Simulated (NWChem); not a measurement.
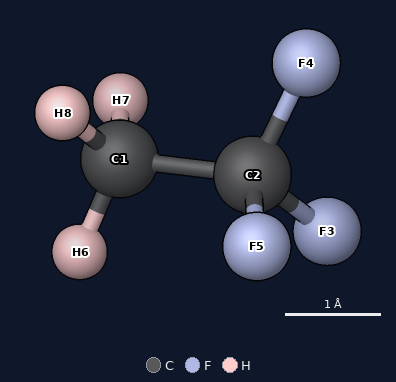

Figure 1. The structure as given in the input (ball-and-stick view, seen at a tilt; atoms are numbered from 1 in the order of the input). Bond lengths as drawn: C–C 1.50 Å, C–F 1.34 Å and C–H 1.09 Å.

# Single-point calculation of C2H3F3

- system: C2H3F3, multiplicity 3
- method: HF/STO-3G, UHF (NWChem 7.3.0)

The geometry is that of the parent species in another charge or spin state. The geometry comes from this level: PBE0-D4/def2-TZVP.

## The input
```python
from ase import Atoms
from ase.calculators.nwchem import NWChem

mol = Atoms('CCFFFHHH', positions=[
    [-0.615400, -0.141500, 0.471500],
    [0.557600, 0.109900, -0.423700],
    [1.692800, -0.382000, 0.093900],
    [0.395200, -0.458200, -1.627700],
    [0.754200, 1.420300, -0.629900],
    [-0.441600, 0.335800, 1.434900],
    [-0.738000, -1.214600, 0.611200],
    [-1.512600, 0.273100, 0.014000],
])

calc = NWChem(
    label='struct',
    theory='scf',
    memory='2200 mb',
    basis='STO-3G',
    basispar='spherical bse',
    scf={'nopen': '2', 'uhf': None, 'thresh': '1e-08', 'maxiter': '80'},
    task='energy',
)
mol.calc = calc

print(f"energy = {mol.get_potential_energy():.6f} eV")
```

## File struct.nwi
```
title "struct"

permanent_dir struct

scratch_dir struct

start struct

geometry units angstrom nocenter noautosym noautoz
  C  -6.1539999999999995e-01 -1.4149999999999999e-01 4.7149999999999997e-01
  C  5.5759999999999998e-01 1.0990000000000000e-01 -4.2370000000000002e-01
  F  1.6928000000000001e+00 -3.8200000000000001e-01 9.3899999999999997e-02
  F  3.9520000000000000e-01 -4.5820000000000000e-01 -1.6276999999999999e+00
  F  7.5419999999999998e-01 1.4202999999999999e+00 -6.2990000000000002e-01
  H  -4.4159999999999999e-01 3.3579999999999999e-01 1.4349000000000001e+00
  H  -7.3799999999999999e-01 -1.2145999999999999e+00 6.1119999999999997e-01
  H  -1.5125999999999999e+00 2.7310000000000001e-01 1.4000000000000000e-02
end

memory 2200 mb

basis spherical bse noprint
   * library STO-3G
end

scf
  nopen 2
  uhf
  thresh 1e-08
  maxiter 80
end

task scf energy
```

Launch command:
```bash
export ASE_NWCHEM_COMMAND="nwchem PREFIX.nwi > PREFIX.nwo"
python run.py
```

## Output
```
energy = -10074.631357 eV
```

## Summary

| quantity | value |
| --- | --- |
| outcome | converged |
| total energy | −370.235877 hartree |
| basis functions | 28 |
| ⟨S²⟩ | 2.006 |
| dipole moment | 2.47 D |
| hardware | 1 thread of Intel Xeon @ 2.50GHz (Skylake/Cascade Lake), 16 GiB of memory available, shared host |
| wall time | 16 s |
| peak memory | 0.098 GiB |
